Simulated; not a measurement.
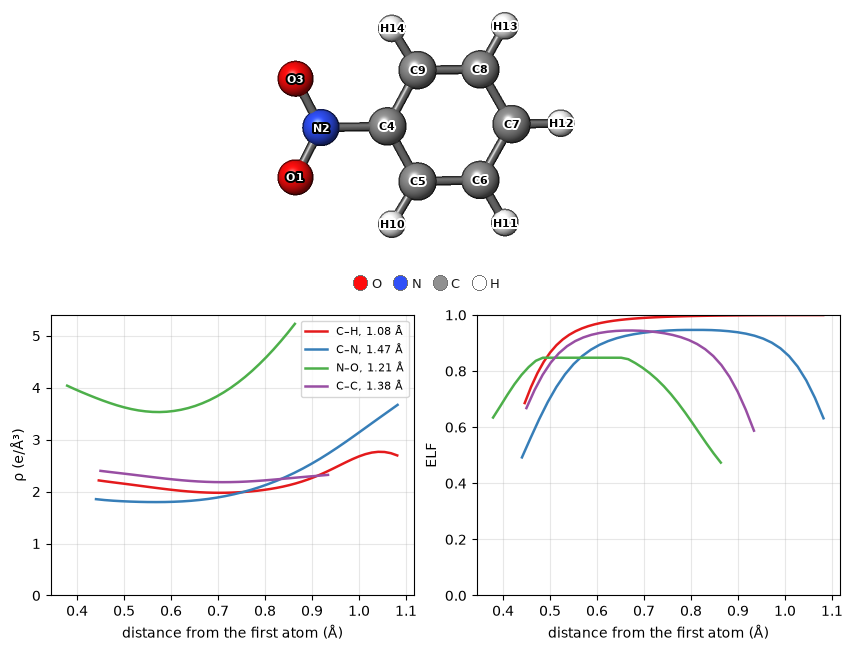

*C6H5NO2. Total electron density and ELF along straight lines between neighbouring atoms. The curves leave out the atomic cores. The structure is drawn too.*

Geometry: PBE0-D4/def2-TZVP.

All numbers below come from an electronic-structure code, RKS PBE0-D4/def2-TZVPP.

```xyz
14

O     2.7067   -1.3084   -0.6153
N     1.7944   -1.4518    0.1693
O     1.7505   -2.2977    1.0359
C     0.6569   -0.5315    0.0619
C     0.6820    0.4483   -0.9147
C    -0.3948    1.3132   -1.0096
C    -1.4684    1.1880   -0.1385
C    -1.4718    0.1970    0.8335
C    -0.4020   -0.6751    0.9410
H     1.5338    0.5178   -1.5770
H    -0.3952    2.0878   -1.7668
H    -2.3086    1.8680   -0.2177
H    -2.3112    0.1021    1.5116
H    -0.3724   -1.4577    1.6865
```

### What kind of bonding do the profiles show?

C–H (1.08 Å): ρ is about 2.1 e/Å³ halfway; the ELF climbs to about 1 towards the hydrogen, as it does in any bond to H: a covalent bond by its length.
C–N (1.47 Å): ρ at the midpoint is about 1.9 e/Å³; the ELF peaks at about 0.95 between the atoms, as expected for localised, covalent bonding.
N–O (1.21 Å): ρ at the midpoint is about 3.6 e/Å³; the ELF peaks at about 0.85 between the atoms (localised, covalent bonding).
C–C (1.38 Å): the density is about 2.2 e/Å³ at the midpoint; the ELF peaks at about 0.95 between the atoms, as expected for a covalent bond.

Run time: the PBE0-D4/def2-TZVPP single point behind this (14 atoms in its input) took 8 s on one NVIDIA H100 GPU, with 2 threads of AMD EPYC 7R13. Launch command: `dft run in.yaml --threads 2 --pin off --events-out ev --progress --plain --max-ram 32768MiB --backend cuda --devices 0, --max-vram 18GiB`. The host and GPU were shared with other jobs. The program was a development build.
